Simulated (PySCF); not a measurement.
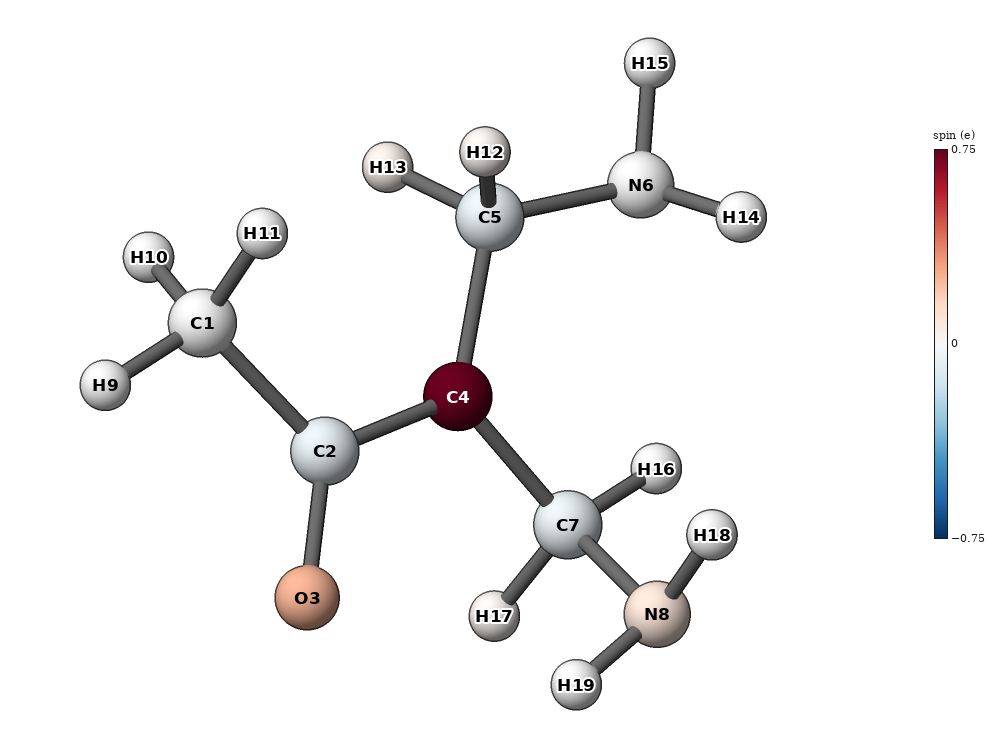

Atoms are coloured by their Mulliken spin populations. State: neutral, doublet. The computed structure is the end point of a GFN2-xTB optimisation. No frequency run is at hand to confirm it as a minimum. Properties computed with UKS B3LYP, pcH-1 on C H N O, non-relativistic (PySCF 2.14.0).

Q: Which atom carries the largest spin population?

A: C4 (0.74 e).

Q: Which atom has the lowest spin population?

A: C2, C5 (−0.06 e); a negative value comes from spin polarisation.

Give the Mulliken spin populations atom by atom.

```json
{"atom": "C1", "value (e)": "0.00"}
{"atom": "C2", "value (e)": "−0.06"}
{"atom": "O3", "value (e)": "0.25"}
{"atom": "C4", "value (e)": "0.74"}
{"atom": "C5", "value (e)": "−0.06"}
{"atom": "N6", "value (e)": "0.00"}
{"atom": "C7", "value (e)": "−0.05"}
{"atom": "N8", "value (e)": "0.09"}
{"atom": "H9", "value (e)": "0.00"}
{"atom": "H10", "value (e)": "0.00"}
{"atom": "H11", "value (e)": "0.00"}
{"atom": "H12", "value (e)": "0.03"}
{"atom": "H13", "value (e)": "0.05"}
{"atom": "H14", "value (e)": "0.00"}
{"atom": "H15", "value (e)": "0.00"}
{"atom": "H16", "value (e)": "0.00"}
{"atom": "H17", "value (e)": "0.02"}
{"atom": "H18", "value (e)": "0.00"}
{"atom": "H19", "value (e)": "0.00"}
```

Mulliken values depend strongly on the basis set.

The PySCF run behind this (19 atoms in its input) needed 47 s (wall time) on one thread of AMD EPYC 9R45, with a peak memory of 0.97 GiB. The host was shared with other jobs, which can slow a run.
